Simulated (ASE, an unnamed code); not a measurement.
## Localised basis functions on 1/2<110> screw dislocation dipole in ZrC (120 atoms)

Aim: test how closely localised support functions follow the reference on 1/2<110> screw dislocation dipole in ZrC (120 atoms), and at what cost. A setting counts as converged where the r.m.s. difference of forces stays under 1 % of the r.m.s. force.

Calculated with the unnamed code; Kohn-Sham DFT, PBE, PAW (set soft_2), plane waves.

### Step 1. Starting point

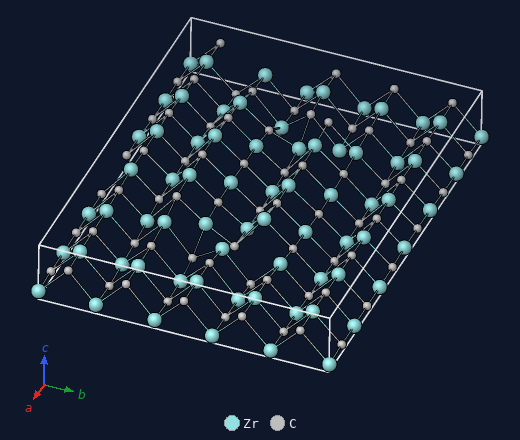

The starting structure, seen slightly off an axis (zirconium light teal, carbon light grey). Some periodic images of atoms are drawn too.

The cell holds 120 atoms: 60 Zr and 60 C. Cell: a = 28.188 Å, b = 16.693 Å, c = 3.322 Å, α = 95.7°, β = 90.0°, γ = 90.0°. It derives from ZrC (rock-salt). Rock-salt ZrC (a = 4.698 Å), x, y, z along [001], [110], [1-10], 6 x 5 x 1 period; two opposite 1/2<110> screw dislocations along z, half a cell apart on one glide plane, laid by the isotropic elastic field summed over images, cell tilted by half the Burgers vector; not relaxed, displaced by a Gaussian of 0.02 Å.

Before any run, some limits are plain. The cell is under 6 Å thick along one periodic direction, so every atom has periodic images of itself close by, which move with it and show among its neighbours and in g(r). The host structure and its lattice constant were typed by rule, without a check against the phase diagram.

### Step 2. Plane-wave single point

This run is the reference for what follows, at a cutoff of 420 eV.

Contents of input.yaml:

```yaml
crystal:
  lattice:
    - [28.188, 0.0, 0.0]
    - [0.0, 16.60994, -1.661]
    - [0.0, 0.0, 3.32199]
  atoms:
    - { symbol: Zr, position: [0.91782, 0.09926, 0.66446] }
    - { symbol: C, position: [0.91591, 0.20104, 0.16062] }
    - { symbol: Zr, position: [0.9179, 0.29908, 0.6719] }
    - { symbol: C, position: [0.91649, 0.40176, 0.14578] }
    - { symbol: Zr, position: [0.91644, 0.49954, 0.64648] }
    - { symbol: C, position: [0.91589, 0.59979, 0.12137] }
    - { symbol: Zr, position: [0.9167, 0.7007, 0.61697] }
    - { symbol: C, position: [0.91748, 0.80109, 0.13277] }
    - { symbol: Zr, position: [0.91731, 0.89918, 0.64027] }
    - { symbol: C, position: [0.916, 0.99968, 0.15882] }
    - { symbol: Zr, position: [0.83284, 0.99952, 0.15626] }
    - { symbol: C, position: [0.83273, 0.09919, 0.68185] }
    - { symbol: Zr, position: [0.83254, 0.20028, 0.20656] }
    - { symbol: C, position: [0.83386, 0.29977, 0.68955] }
    - { symbol: Zr, position: [0.8328, 0.40204, 0.17058] }
    - { symbol: C, position: [0.83288, 0.50023, 0.64069] }
    - { symbol: Zr, position: [0.83342, 0.60074, 0.10437] }
    - { symbol: C, position: [0.83308, 0.69862, 0.598] }
    - { symbol: Zr, position: [0.83319, 0.80071, 0.12029] }
    - { symbol: C, position: [0.83399, 0.90034, 0.64208] }
    - { symbol: Zr, position: [0.74946, 0.10151, 0.7144] }
    - { symbol: C, position: [0.74979, 0.20059, 0.24763] }
    - { symbol: Zr, position: [0.7508, 0.30183, 0.78764] }
    - { symbol: C, position: [0.74901, 0.39826, 0.24048] }
    - { symbol: Zr, position: [0.75011, 0.50105, 0.55519] }
    - { symbol: C, position: [0.74857, 0.59963, 0.02846] }
    - { symbol: Zr, position: [0.75016, 0.70092, 0.54856] }
    - { symbol: C, position: [0.74986, 0.80022, 0.08926] }
    - { symbol: Zr, position: [0.75014, 0.90014, 0.62363] }
    - { symbol: C, position: [0.75027, 0.00015, 0.17651] }
    - { symbol: Zr, position: [0.66752, 0.00022, 0.17808] }
    - { symbol: C, position: [0.66621, 0.10051, 0.74536] }
    - { symbol: Zr, position: [0.66642, 0.20005, 0.31086] }
    - { symbol: C, position: [0.66716, 0.29946, 0.90727] }
    - { symbol: Zr, position: [0.66695, 0.40071, 0.53237] }
    - { symbol: C, position: [0.66679, 0.50089, 0.25342] }
    - { symbol: Zr, position: [0.66648, 0.60004, 0.88886] }
    - { symbol: C, position: [0.66689, 0.70102, 0.47803] }
    - { symbol: Zr, position: [0.66692, 0.79842, 0.05159] }
    - { symbol: C, position: [0.66552, 0.90135, 0.62017] }
    - { symbol: Zr, position: [0.58332, 0.09907, 0.77694] }
    - { symbol: C, position: [0.58473, 0.19776, 0.36492] }
    - { symbol: Zr, position: [0.58449, 0.30041, 0.95426] }
    - { symbol: C, position: [0.58395, 0.39978, 0.57894] }
    - { symbol: Zr, position: [0.58246, 0.50066, 0.21971] }
    - { symbol: C, position: [0.58289, 0.60063, 0.82943] }
    - { symbol: Zr, position: [0.5839, 0.70006, 0.43758] }
    - { symbol: C, position: [0.58326, 0.80105, 0.03257] }
    - { symbol: Zr, position: [0.58371, 0.90017, 0.60949] }
    - { symbol: C, position: [0.58377, 0.00028, 0.19257] }
    - { symbol: Zr, position: [0.49978, 0.99707, 0.19687] }
    - { symbol: C, position: [0.50155, 0.10053, 0.78043] }
    - { symbol: Zr, position: [0.4999, 0.19986, 0.37549] }
    - { symbol: C, position: [0.4992, 0.29938, 0.9726] }
    - { symbol: Zr, position: [0.50018, 0.39964, 0.59365] }
    - { symbol: C, position: [0.49988, 0.50119, 0.20832] }
    - { symbol: Zr, position: [0.50155, 0.59772, 0.81334] }
    - { symbol: C, position: [0.50064, 0.70304, 0.42185] }
    - { symbol: Zr, position: [0.50003, 0.79973, 0.02439] }
    - { symbol: C, position: [0.4998, 0.90082, 0.60368] }
    - { symbol: Zr, position: [0.41576, 0.10038, 0.78255] }
    - { symbol: C, position: [0.41758, 0.19987, 0.36956] }
    - { symbol: Zr, position: [0.41707, 0.30029, 0.97868] }
    - { symbol: C, position: [0.41661, 0.4014, 0.59288] }
    - { symbol: Zr, position: [0.41802, 0.50134, 0.21198] }
    - { symbol: C, position: [0.41551, 0.60073, 0.82335] }
    - { symbol: Zr, position: [0.41724, 0.70126, 0.42216] }
    - { symbol: C, position: [0.41725, 0.79932, 0.02939] }
    - { symbol: Zr, position: [0.41572, 0.89788, 0.5947] }
    - { symbol: C, position: [0.41603, 0.99865, 0.20269] }
    - { symbol: Zr, position: [0.3331, 0.99838, 0.19267] }
    - { symbol: C, position: [0.33292, 0.09851, 0.76956] }
    - { symbol: Zr, position: [0.33378, 0.19948, 0.35911] }
    - { symbol: C, position: [0.33342, 0.30195, 0.95629] }
    - { symbol: Zr, position: [0.33444, 0.40013, 0.57074] }
    - { symbol: C, position: [0.33507, 0.49934, 0.21778] }
    - { symbol: Zr, position: [0.33284, 0.59976, 0.84635] }
    - { symbol: C, position: [0.33348, 0.7008, 0.45758] }
    [... 36 atom lines left out ...]
    - { symbol: Zr, position: [0.99969, 0.40039, 0.15596] }
    - { symbol: C, position: [1.0e-05, 0.4998, 0.63967] }
    - { symbol: Zr, position: [0.00033, 0.59858, 0.13424] }
    - { symbol: C, position: [0.00065, 0.69977, 0.63013] }
    - { symbol: Zr, position: [0.9995, 0.79935, 0.1313] }
    - { symbol: C, position: [0.99987, 0.89946, 0.63765] }
kpoints:
  mp_grid: { grid: [1, 1, 5] }
hamiltonian:
  xc: pbe
scf:
  occupations: { method: fermi_dirac, width: 0.05 }
output:
  forces: true
  stress: true
  populations: true
  dos:
    method: { smearing: { sigma: 0.15 } }
    de: 0.1
    projected: { site_lists: { C: [C], Zr: [Zr] } }
  eigenvalues: true
  write_density: true
  write_potential: true
  volumetric_format: npy
  elf: true
```

On the command line:

```sh
$ dft run input.yaml --threads 32 --pin off --max-ram 143360MiB --backend cuda --events-out ev --progress --plain --runs-dir out
```

Numbers of over 12 decimals in the logs are rounded to 6 here.

The log of the run:

```text
Engine: dft, aarch64-unknown-linux-gnu
Pseudopotentials: kind: paw
Pseudopotential: Zr, paw, valence charge 12, recommended cutoff 420 eV (normal), Zr.paw
Pseudopotential: C, paw, valence charge 4, recommended cutoff 420 eV (normal), C.paw
[... 5 lines on functional and potentials left out ...]
device memory: the entry about to start is reckoned to put 23.9 GiB on a device that reports 182.5 GiB free
GPU FFT provider: cuFFT
GPU libraries: cuBLAS 13.8.1, cuFFT 12.4.0, cuSOLVER 12.3.2
GPU matrix products: emulated (plane waves: as basis.precision tells), large ones in fixed point in workspaces of 1.00 GiB
Crystal: 120 atoms, lattice volume = 1555.359 Å³
Basis set: ecut = 420 eV, 30513 PW (Γ), exchange–correlation on 384×240×48 points (8 copies of the dense FFT grid, shifted against one another)
Bands: 600, of which v1, the nominal top of the filled ones, is band 480 counted from 1 (479 counted from 0)
Symmetry: 1 space group operations
Space group: P1 (ITA 1), of the structure as read, at distance tolerance 1.2e-4 Å
k-points: 3 of 5 (time reversal used)
[... 5 lines on functional and potentials left out ...]
Initial density: superposition of atomic densities (neutral atoms: chi_scale 0, normalization atom), corrected by the library's trained network
Initial wavefunctions: pseudopotential atomic-orbital guess
GPU buffer pool allocated for 552960 grid points (all kernels)
GPU transforms: local potential and band sums: pruned to the plane-wave sphere, on 192×120×24
Functional: x = pbe(κ = 0.804, μ = 0.219515), c = pbe(β = 0.066725)
SCF iter   1: F=—  HF=-266169.705068 eV  |F-HF|=—  |Δ(HF+E_count)|=         —  Δρ=3.18e-3  dr2=1.44e0  ethr=1.77e-3  ⟨swp⟩=4.0  Hψ=6115  notcnv=0  defer=167
preconditioner: auto → Kerker (q_TF=auto, 2.517 Å⁻¹)  [metal: Δε(μ)=0.121 eV  Ē_g=16.512 eV  σ=0.050 eV  W_gap=0.47  n_scr=446 (ndim 8)  ℏωp=27.3 eV  f_vac=0.000  D(μ)=18.41/eV (n_scr^D=78)]
SCF iter   2: F=—  HF=-266169.635762 eV  |F-HF|=—  |Δ(HF+E_count)|=   6.93e-2  Δρ=1.70e-3  dr2=5.90e-1  ethr=1.50e-4  ⟨swp⟩=1.0  Hψ=2070  notcnv=0  defer=242
SCF iter   3: F=—  HF=-266169.611278 eV  |F-HF|=—  |Δ(HF+E_count)|=   2.45e-2  Δρ=8.26e-4  dr2=1.28e-1  ethr=6.15e-5  ⟨swp⟩=1.3  Hψ=1530  notcnv=0  defer=242
SCF iter   4: F=—  HF=-266169.604848 eV  |F-HF|=—  |Δ(HF+E_count)|=   6.43e-3  Δρ=3.65e-4  dr2=1.43e-2  ethr=1.34e-5  ⟨swp⟩=2.0  Hψ=1732  notcnv=0  defer=242
SCF iter   5: F=—  HF=-266169.603858 eV  |F-HF|=—  |Δ(HF+E_count)|=   9.91e-4  Δρ=1.37e-4  dr2=1.25e-3  ethr=1.49e-6  ⟨swp⟩=2.0  Hψ=1695  notcnv=0  defer=242
SCF iter   6: F=—  HF=-266169.603888 eV  |F-HF|=—  |Δ(HF+E_count)|=   3.04e-5  Δρ=4.87e-5  dr2=1.25e-4  ethr=1.30e-7  ⟨swp⟩=2.0  Hψ=2230  notcnv=0  defer=242
SCF iter   7: F=—  HF=-266169.605598 eV  |F-HF|=—  |Δ(HF+E_count)|=   1.71e-3  Δρ=1.82e-5  dr2=2.73e-5  ethr=1.30e-8  ⟨swp⟩=2.0  Hψ=2433  notcnv=0  defer=244
SCF iter   8: F=—  HF=-266169.605999 eV  |F-HF|=—  |Δ(HF+E_count)|=   4.01e-4  Δρ=6.29e-6  dr2=3.86e-6  ethr=2.84e-9  ⟨swp⟩=2.0  Hψ=2616  notcnv=0  defer=244
SCF iter   9: F=—  HF=-266169.605999 eV  |F-HF|=—  |Δ(HF+E_count)|=   4.95e-8  Δρ=3.38e-6  dr2=7.89e-7  ethr=4.02e-10  ⟨swp⟩=2.0  Hψ=1721  notcnv=0  defer=244
SCF iter  10: F=—  HF=-266169.605999 eV  |F-HF|=—  |Δ(HF+E_count)|=   5.48e-8  Δρ=1.24e-6  dr2=1.63e-7  ethr=8.22e-11  ⟨swp⟩=2.0  Hψ=2232  notcnv=0  defer=244
SCF iter  11: F=-266169.605999 eV  HF=-266169.605999 eV  |F-HF|=2.88e-8  |Δ(HF+E_count)|=   3.26e-9  Δρ=4.10e-7  dr2=3.05e-8  ethr=1.04e-11  ⟨swp⟩=14.3  Hψ=10909  notcnv=0
SCF 1 converged in 11 iterations: F = -266169.605999 eV  dr2 = 3.05e-8
  greatest PAW one-centre occupation: 0.996 electrons in one spin orbital (limit 2), on the Zr atom at site 24 (counted from 0), in its partial waves of l = 0
SCF converged after 11 iterations
Free energy (F): -266169.605999 eV
Harris-Foulkes:  -266169.605999 eV  (|F-HF|=2.88e-8)
Internal energy: -266169.446986 eV  (E = F + TS)
E sigma→0 (E₀):  -266169.526492 eV
Entropy (-TS):   -0.159013 eV (-1.325 meV/atom)
Fermi energy:    14.894490 eV
--- Per-component energies (eV) ---
  E_band       = -2885.111504
  E_kinetic    = 25429.802644
  E_local      = -36092.879629  (includes V_loc(G=0)·N_el)
  E_nonlocal   = 6284.439913
  E_hartree    = 10908.569958
  E_xc         = -12702.665011
  E_vxc        = -15188.622252  (∫ρ·V_xc dr)
  E_paw        = -183128.567121  (= ΣΔE_a)
  E_vpaw       = -5134.993218  (= ΣTr[D̂ρ^β])
  E_aug_tail   = 0.001810  (compensation charges beyond the density's cutoff)
  E_ewald      = -76868.149549
  E_smearing   = -0.159013  (= −TS)
  E_closure    = -0.000000  (closes the sum)
  Σ components = -266169.605999   (vs F -266169.605999, Δ=0.00e0)
--- Forces (eV/Å), atoms counted from 1 ---
[... 120 lines of forces left out ...]
  max |Σ_I F_I| component: 3.94e-6 eV/Å
--- Stress (GPa, compression-positive) ---
        3.487589       0.126862       0.059172
        0.126862      11.086238       0.162162
        0.059172       0.162162       4.380945
  P = ⅓ Tr σ = 6.3183 GPa (63.183 kbar)
--- Band table (eV) ---
[... left out ...]
--- Löwdin populations: 120 sites ---
  site symbol       q [e]
[... 120 lines, one an atom, left out ...]
  spilling = 0.002700 (of n_electrons = 960.000000)
```

Elapsed: 3.5 s, on 1 × NVIDIA GB200 with 32 threads of Arm Neoverse V2, shared host; peak memory 2.6 GiB; 13 s of CPU time.

That memory is the host's; the program planned up to 23.9 GiB on the GPU. Forces of this run were stored rounded, and per-atom blocks of the log weren't kept.

The run gave:

* free energy: -266169.6060 eV
* free energy per atom: -2218.0801 eV/atom
* SCF cycles: 11
* pressure: 6.318 GPa
* r.m.s. force component: 0.7114 eV/Å
* longest force: 5.289 eV/Å
* Fermi energy: 14.89 eV
* levels partly filled by over 2 per cent: 13
* spilling of the projection: 0.0027

The r.m.s. force component of 0.71 eV/Å and the pressure of 6.3 GPa set the scale for the differences below.

### Step 3. Support functions low

The cell is solved in localised support functions. The level low gives here a grid of 144×90×18 points and a radius of 3.64 Å.

This step: Kohn-Sham DFT, PBE, PAW (set soft_2), localised support functions (low) (unnamed code).

input.yaml, the sections that differ from step 2:

```yaml
scf:
  occupations: { method: fermi_dirac, width: 0.05 }
  eigensolver: { kind: { support_functions: { accuracy: low } } }
  max_iter: 150
output:
  forces: true
  eigenvalues: true
# crystal, kpoints, hamiltonian: as in step 2
```

The log of the run:

```text
Warning: scf.eigensolver.kind.support_functions: disabling space-group detection — the functions' gradient is summed over unrotated k-points, so no spatial operation reduces the k-mesh or symmetrises the density; time reversal is kept, so that k and −k are solved as one point where they differ and the mesh holds both, and exact exchange and, on two spinor components, a DFT+U term hold to it where the run has them: [...]
settings of this run that can trade accuracy for cost: scf.eigensolver.kind.support_functions; scf.eigensolver.kind.support_functions.accuracy: low [...]
[...]
GPU FFT provider: cuFFT
GPU libraries: cuBLAS 13.8.1, cuFFT 12.4.0, cuSOLVER 12.3.2
[...]
Crystal: 120 atoms, lattice volume = 1555.359 Å³
Basis set: ecut = 420 eV, 30513 PW (Γ), exchange–correlation on 384×240×48 points (8 copies of the dense FFT grid, shifted against one another)
Bands: 576, of which v1, the nominal top of the filled ones, is band 480 counted from 1 (479 counted from 0)
Symmetry: 1 space group operations
k-points: 3 of 5 (time reversal used)
[...]
GPU buffer pool allocated for 552960 grid points (all kernels)
Eigensolver: Support functions (low, 144×90×18 points, laid for a spacing of at most 0.228497 Å, radius 3.641060 Å, 2 species' potentials softened for the grid, 2 wholly corrected for its errors in the mean over positions, 2 with the egg-box correction, energy correction by stochastic trace)
[...]
SCF iter   1: F=—  HF=-266169.111072 eV  |F-HF|=—  |Δ(HF+E_count)|=         —  Δρ=9.76e-2  dr2=2.09e2  ethr=1.00e-1
[...]
SCF iter   8: F=—  HF=-266169.743686 eV  |F-HF|=—  |Δ(HF+E_count)|=   1.28e-2  Δρ=8.40e-5  dr2=1.26e-4  ethr=7.62e-8
SCF iter   9: F=-266169.751493 eV  HF=-266169.751501 eV  |F-HF|=7.97e-6  |Δ(HF+E_count)|=   7.81e-3  Δρ=1.65e-5  dr2=1.03e-5  ethr=1.32e-8
SCF 1 converged in 9 iterations: F = -266169.806077 eV  dr2 = 1.03e-5
[...]
SCF converged after 9 iterations
Stability not checked: this state was not tested for a lower state beside it, because the mixer in use, unlike msr1, does not test its closes by its own steps (another_mixer; see scf.mixing.algorithm and scf.lower_state_search)
Free energy (F): -266169.806077 eV
[...]
Internal energy: -266169.647295 eV  (E = F + TS)
E sigma→0 (E₀):  -266169.726686 eV
Entropy (-TS):   -0.158782 eV (-1.323 meV/atom)
Fermi energy:    14.894364 eV
[...]
Σ components = -266169.806077   (vs F -266169.806077, Δ=0.00e0)
--- Forces (eV/Å), atoms counted from 1 ---
[... 120 lines of forces left out ...]
  max |Σ_I F_I| component: 1.04e-2 eV/Å
--- Band table (eV) ---
[... left out ...]
```

Elapsed: 5.6 s, on 1 × NVIDIA GB200 with 32 threads; peak memory 1.5 GiB; 17 s of CPU time.

That memory is the host's; the program planned up to 5.9 GiB on the GPU.

The program notes that the band table was not solved further than the SCF left it and it switched symmetry off.

Keys that differ from the reference: support_functions.accuracy = "low" and scf.max_iter = 150.

Forces differ from the reference by 0.61 meV/Å r.m.s., 0.085 % of their size, well within a tolerance of 1 %; the energy by -1.7 meV/atom.

### Step 4. Support functions medium

The level medium is asked for. Here it resolves to the same grid and radius as in the run with support functions low, so the basis is not new.

This step: Kohn-Sham DFT, PBE, PAW (set soft_2), localised support functions (medium) (unnamed code).

input.yaml, the sections that differ from step 3:

```yaml
scf:
  occupations: { method: fermi_dirac, width: 0.05 }
  eigensolver: { kind: { support_functions: { accuracy: medium } } }
  max_iter: 150
# crystal, kpoints, hamiltonian, output: as in step 3
```

The log of the run:

```text
[...]
GPU FFT provider: cuFFT
GPU libraries: cuBLAS 13.8.1, cuFFT 12.4.0, cuSOLVER 12.3.2
[...]
Crystal: 120 atoms, lattice volume = 1555.359 Å³
Basis set: ecut = 420 eV, 30513 PW (Γ), exchange–correlation on 384×240×48 points (8 copies of the dense FFT grid, shifted against one another)
Bands: 576, of which v1, the nominal top of the filled ones, is band 480 counted from 1 (479 counted from 0)
Symmetry: 1 space group operations
k-points: 3 of 5 (time reversal used)
[...]
GPU buffer pool allocated for 552960 grid points (all kernels)
Eigensolver: Support functions (medium, 144×90×18 points, laid for a spacing of at most 0.228497 Å, radius 3.641060 Å, 2 species' potentials softened for the grid, 2 wholly corrected for its errors in the mean over positions, 2 with the egg-box correction, energy correction by stochastic trace)
[...]
SCF iter   1: F=—  HF=-266169.111072 eV  |F-HF|=—  |Δ(HF+E_count)|=         —  Δρ=9.76e-2  dr2=2.09e2  ethr=1.00e-1
[...]
SCF iter   9: F=—  HF=-266169.751501 eV  |F-HF|=—  |Δ(HF+E_count)|=   7.81e-3  Δρ=1.65e-5  dr2=1.03e-5  ethr=1.32e-8
SCF iter  10: F=-266169.756907 eV  HF=-266169.756907 eV  |F-HF|=8.46e-7  |Δ(HF+E_count)|=   5.41e-3  Δρ=5.78e-6  dr2=1.19e-6  ethr=1.08e-9
SCF 1 converged in 10 iterations: F = -266169.806241 eV  dr2 = 1.19e-6
[...]
SCF converged after 10 iterations
[...]
Free energy (F): -266169.806241 eV
[...]
Internal energy: -266169.647427 eV  (E = F + TS)
E sigma→0 (E₀):  -266169.726834 eV
Entropy (-TS):   -0.158814 eV (-1.323 meV/atom)
Fermi energy:    14.894354 eV
[...]
Σ components = -266169.806241   (vs F -266169.806241, Δ=0.00e0)
--- Forces (eV/Å), atoms counted from 1 ---
[... 120 lines of forces left out ...]
  max |Σ_I F_I| component: 1.20e-2 eV/Å
--- Band table (eV) ---
[... left out ...]
```

The job ended after 5.8 s (1 × NVIDIA GB200 with 32 threads; peak memory 1.5 GiB).

That memory is the host's; the program planned up to 5.9 GiB on the GPU.

Keys that differ from the reference: support_functions.accuracy = "medium" and scf.max_iter = 150.

Forces differ from the reference by 0.54 meV/Å r.m.s., 0.076 % of their size, well within a tolerance of 1 %; the energy by -1.7 meV/atom.

[end of part 1 of 3]

[Logs are printed without paths, hosts, clocks, repeated set-up lines and the standing remarks that a program may print on its own settings, such as how far it seeks lower states.]

[Hosts, paths, dates, database ids (printed as entryN), source tags and the programs' standing remarks are cut or masked in the printed files.]
